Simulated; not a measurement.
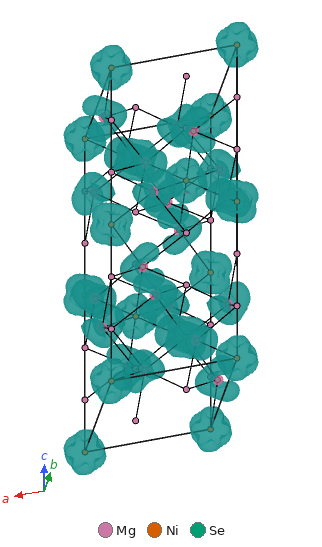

Figure. Mg$_{2}$NiSe$_{3}$. Isosurfaces of the spin density (up minus down) at +0.01 (teal) and −0.01 e/Å³ (pink), seen at an oblique angle. Sticks mark near contacts.

Space group R-3c; a structure generated by program, which may or may not match a known phase; the program warned that this state isn't the lowest known; spin-polarised.

The calculation used DFT PBE, scalar-relativistic, plane waves, PAW.

**Which atoms carry the moments, and with what signs?**

The largest spin moments sit on Ni: +0.9 μB (×6) in one cell of 36 atoms, with smaller moments on other sites: Se (up to +0.07 μB): parallel main moments (a ferromagnetic arrangement) in this solution. The cell of the calculation (12 atoms) carries 2.4 μB of net spin moment.

Timing: the run behind this (12 atoms in its input, 3 SCF iterations) took 8 min (wall time) on one thread of Arm Neoverse V2, with a peak memory of 1.8 GiB. The host was shared, and the program was a development build.
